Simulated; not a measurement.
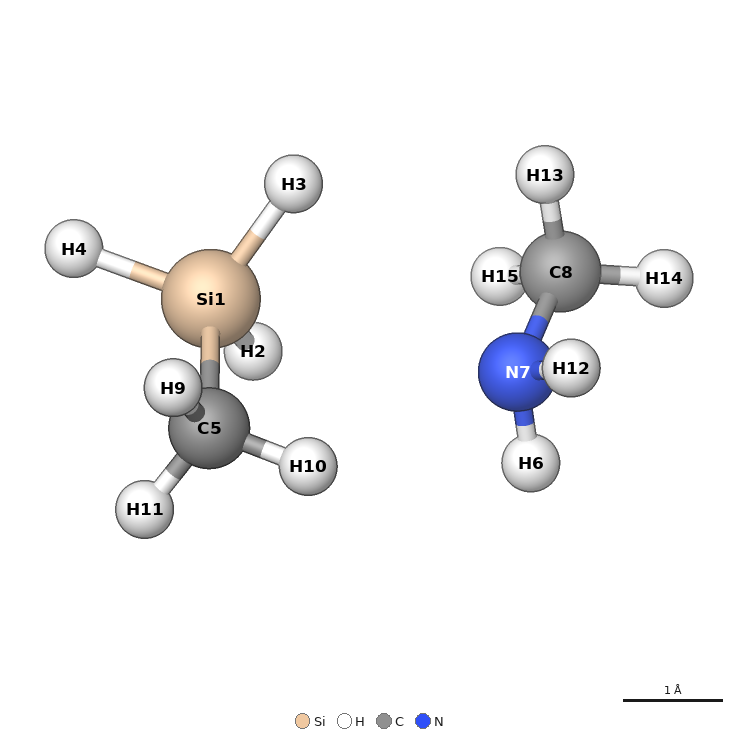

Numbered structure. The geometry was computed by an optimisation with PBE0-D4/def2-TZVP.

Give the bond lengths.

```tsv
bond	length (Å)
Si1–H2	1.487
Si1–H3	1.486
Si1–H4	1.495
Si1–C5	1.870
C5–H9	1.093
C5–H10	1.090
C5–H11	1.093
H6–N7	1.012
N7–C8	1.454
N7–H12	1.012
C8–H13	1.092
C8–H14	1.099
C8–H15	1.092
```

Time and hardware: the PBE0-D4/def2-TZVP run behind this (15 atoms in its input) took 91 s (wall time) on 8 threads of Intel Xeon at 2.5 GHz. The host was shared, so the time is rough. The program was a development build.
